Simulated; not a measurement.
CH$_{5}$PSSi (SMILES P[SiH]1CS1)

The calculation's input:

```
crystal:
  periodic: [false, false, false]
  atoms:
    - {symbol: P, position_ang: [-1.696334, 1.103291, 0.538196]}
    - {symbol: Si, position_ang: [-0.209219, -0.553835, 0.313838]}
    - {symbol: C, position_ang: [1.553523, -0.151496, -0.030862]}
    - {symbol: S, position_ang: [0.753686, -0.996510, -1.487423]}
    - {symbol: H, position_ang: [-2.731791, 0.368264, -0.099843]}
    - {symbol: H, position_ang: [-1.273370, 1.729693, -0.663462]}
    - {symbol: H, position_ang: [-0.498536, -1.680452, 1.231412]}
    - {symbol: H, position_ang: [1.843918, 0.873738, -0.241107]}
    - {symbol: H, position_ang: [2.346422, -0.738994, 0.421951]}
basis:
  gaussian: {orbitals: def2-TZVPP}
hamiltonian: {xc: pbe0, dispersion: d4}
output: {orbitals: {seedname: orbitals}}
```

Launched as:

```sh
dft run in.yaml --threads 2 --pin off --events-out ev --progress --plain --max-ram 4352MiB
```

Geometry: PBE0-D4/def2-TZVP.

Method: RKS PBE0-D4/def2-TZVPP.

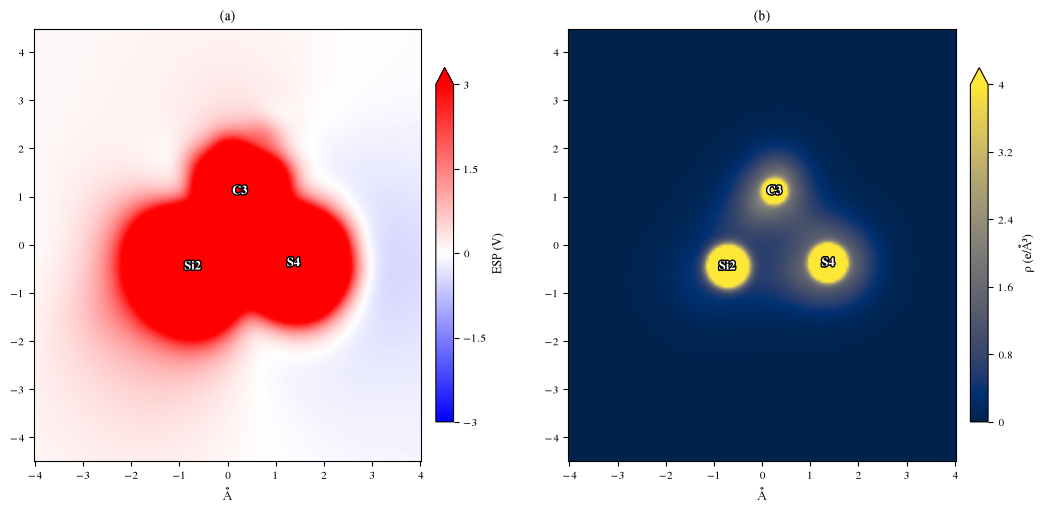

Figure 1. (a) electrostatic potential; (b) total electron density on the plane of atoms Si2, C3 and S4.

Question: What does the map show?

Answer: The plane passes through Si, C and S nuclei. C–Si (1.84 Å): the density is about 0.95 e/Å³ at the midpoint. C–S (1.86 Å): ρ at the midpoint is about 1.1 e/Å³. Si–S (2.09 Å): ρ is about 0.81 e/Å³ halfway. In this plane, outside the dense part of the molecule, the potential is most negative (−0.5 V) near S4.

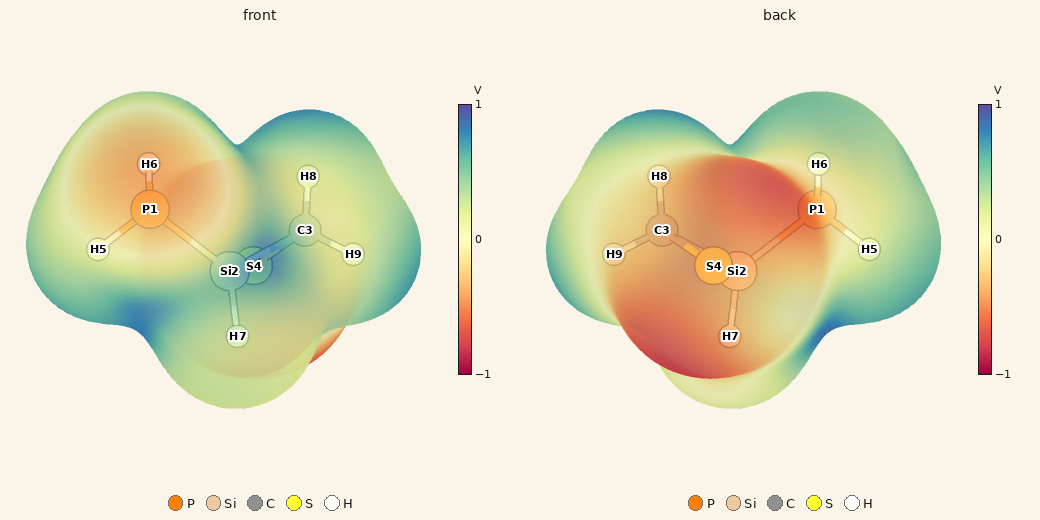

Figure 2. The electrostatic potential painted on the density surface at 0.001 e/bohr³, seen from the front and from behind; red is negative and blue positive.

Question: Where is the surface potential most negative and most positive?

Answer: The most negative region (about −0.8 V) lies over S4, the most positive (about +0.8 V) over P1 and Si2.

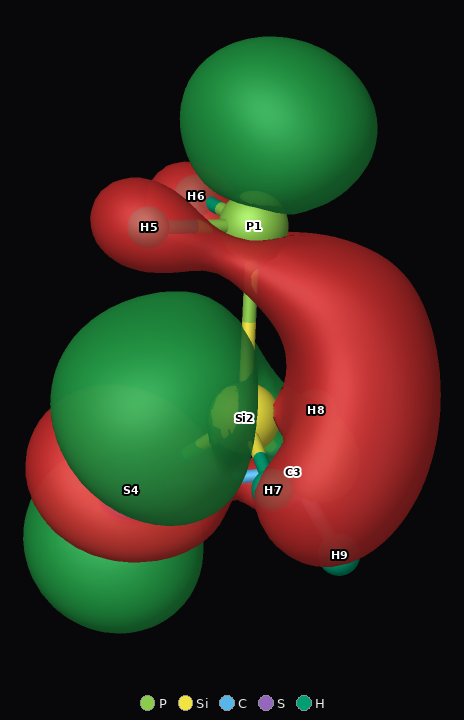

Figure 3. The LUMO at ±0.08 Å⁻³ᐟ² (green and red are the two phases), seen at an oblique angle.

Question: Where does this orbital lie, and at what energy?

Answer: Its weight (Hirshfeld) is mainly on Si2 (about 40 %), P1 (about 25 %) and S4 (about 20 %). Its energy is −0.56 eV.

The PBE0-D4/def2-TZVPP single point behind this (9 atoms in its input) took 6 s (wall time) on 2 threads of Arm Neoverse V1. The host was shared with other jobs. The program was a development build.
